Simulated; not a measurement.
# States layer by layer in honeycomb AlN under 2H-MoSSe

The density of states of honeycomb AlN under 2H-MoSSe, projected onto the atoms of each layer (PBE-D3(BJ), 18 × 18 k-points in the plane). Symbols along the top name the layers, the dashed line is the valence edge. The brightest or darkest 1 % of values share one colour.

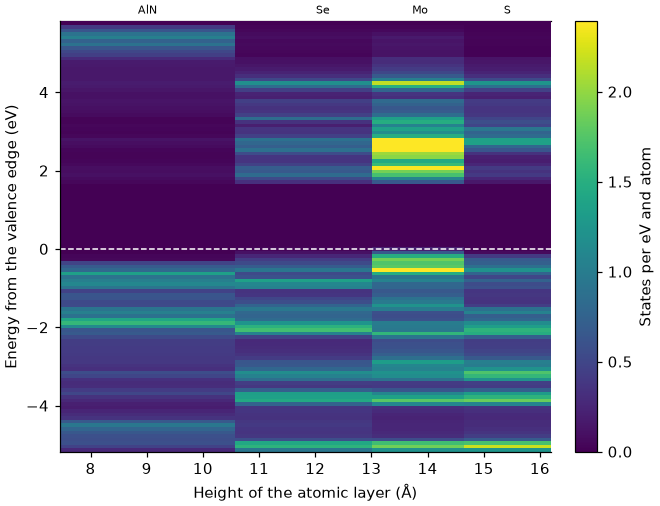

On this mesh of k-points the gap is 1.66 eV, and no layer has states in it. In the top 1 eV of the valence band the Mo layer at 13.9 Å has the most states per atom (1.27 per eV), in the lowest 1 eV of the conduction band the Mo layer at 13.9 Å (1.69). Both sheets share one cell in the plane, so at least one of them is strained.

Values given without a source come from calculations.

Measured cost: 18 s on 2 threads of Arm Neoverse V2, shared host (SCF, bands and DOS, PBE-D3(BJ), AlMoSeSN, 5 atoms, k-mesh 18×18×1, cutoff 420 eV).
